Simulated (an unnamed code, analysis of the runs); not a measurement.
## From contact to tunnelling in a linear Tl chain

How fast does the current decay across a gap in a linear Tl chain?

Main program and level: unnamed code; DFT LDA, plane waves, PAW; relaxation of a chain's period, in the first sound run; inputs show where later runs differ.

## (1) Starting point

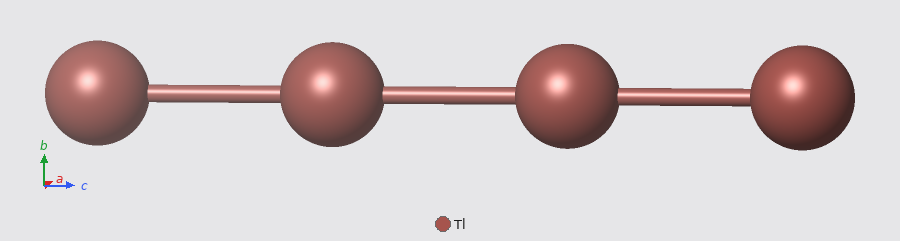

The starting structure, seen from the side, with the c axis across the page (thallium brown). 1×1×3 cells are drawn. Some periodic images of atoms are drawn too.

The cell holds 1 atom: 1 Tl. Its edges and angles: a = 7.500 Å, b = 7.500 Å, c = 2.697 Å, α = 90.0°, β = 90.0°, γ = 90.0°. Vacuum lies along a and b. The structure's axis is c.

## (2) Relaxation of atoms and period

Band widths follow the bond lengths, so the chain is relaxed first. The atoms and the third cell vector are free; the box across stays fixed as vacuum. Moments are seeded so that a magnetic state can form if it lies lower. A Fermi-Dirac smearing is set since the result may be a metal. The pressure printed is a third of the stress's trace over the whole box, vacuum included; only the stress along the axis is relaxed.

input.yaml reads:

```yaml
crystal:
  lattice:
    - [7.5, 0.0, 0.0]
    - [0.0, 7.5, 0.0]
    - [0.0, 0.0, 2.697]
  atoms:
    - { symbol: Tl, position: [0.5, 0.5, 0.0], spin: 0.5 }
magnetization:
  spin_polarized: true
kpoints:
  mp_grid: { grid: [1, 1, 30] }
scf:
  occupations: { method: fermi_dirac, width: 0.05 }
hamiltonian:
  xc: lda
relax:
  cell: { fix: [a, b, alpha, beta, gamma] }
  max_steps: 60
```

On the command line:

```console
> dft run input.yaml --threads 4 --pin off --max-ram 8192MiB --backend cpu --events-out ev --progress --plain --runs-dir out
```

Then come: the perfect wire; the open system, stretch of the bond -0.2 Å; transmission between the leads, stretch of the bond 0.3 Å; conductance and thermopower from T(E); transmission between the leads, stretch of the bond 0.7 Å; transmission, stretch of the bond 1.2 Å; transmission, stretch of the bond 1.8 Å; landauer integrals; transmission between the leads, stretch of the bond 2.5 Å; transmission between the leads, stretch of the bond 3.3 Å; the open system, stretch of the bond 4.2 Å; comparing the runs; the trend; A repeat with changed settings. Settings of the main run: stretch of the bond -0.2 Å, cutoff 420 eV, 1×1×4 k-mesh, smearing width 0.05 eV, PAW set soft 2.

**Question.** What will these runs give for the conductance, bond stretched by -0.2 Å; conductance, bond stretched by 4.2 Å; and mean slope of −ln G over the 4 widest gaps?

The conductance falls from 2.97 G₀ to 0.0135 G₀ as the bond goes from -0.2 to 4.2 Å of stretch. The fit over the 4 widest gaps begins near contact or bends, so its slope of 1.76 per Å is a mean and no vacuum decay constant. The other bonds were kept at the relaxed length, so the jump to contact of a real chain is absent.

| Property | Result |
| --- | --- |
| conductance, bond stretched by -0.2 Å | 2.97 G₀ |
| conductance, bond stretched by 0.3 Å | 2.94 G₀ |
| conductance, bond stretched by 0.7 Å | 2.63 G₀ |
| conductance, bond stretched by 1.2 Å | 1.87 G₀ |
| conductance, bond stretched by 1.8 Å | 0.914 G₀ |
| conductance, bond stretched by 2.5 Å | 0.302 G₀ |
| conductance, bond stretched by 3.3 Å | 0.0723 G₀ |
| conductance, bond stretched by 4.2 Å | 0.0135 G₀ |
| mean slope of −ln G over the 4 widest gaps | 1.76 per Å, one decade in 1.31 Å |

Transport is coherent and elastic here: the atoms are frozen, so scattering by vibrations plays no part. Spin-orbit coupling is left out, which matters for the bands of heavy atoms. The lead's cell of one atom keeps the chain straight and evenly spaced; a zigzag or dimerised form may lie lower.

Wall times in the study that this comes from, which may hold more runs than are used here (unnamed code, Tl), all on 4 threads of Arm Neoverse V1, shared host:

| run | level | atoms | k-mesh | cutoff | runs | wall time |
| --- | --- | --- | --- | --- | --- | --- |
| cell relaxation | LDA, spin-polarised | 1 | 1×1×30 | 420 eV | 1 | 7.2 s |
| SCF and transmission | LDA | 1 | 1×1×28 | 420 eV | 1 | 7.2 s |
| SCF, transmission and DOS | LDA | 12 | 1×1×4 | 420 eV | 8 | 34 to 39 s each |
| SCF, transmission and DOS (ended with an error) | LDA | 12 | 1×1×4 | – | 1 | 0.13 s |
| SCF, transmission and DOS (ended with an error) | r2SCAN | 12 | 1×1×4 | – | 1 | 4.8 s |

[Logs are printed without paths, hosts, clocks, repeated set-up lines and the standing remarks that a program may print on its own settings, such as how far it seeks lower states.]

[Hosts, paths, dates, database ids (printed as entryN), source tags and the programs' standing remarks are cut or masked in the printed files.]
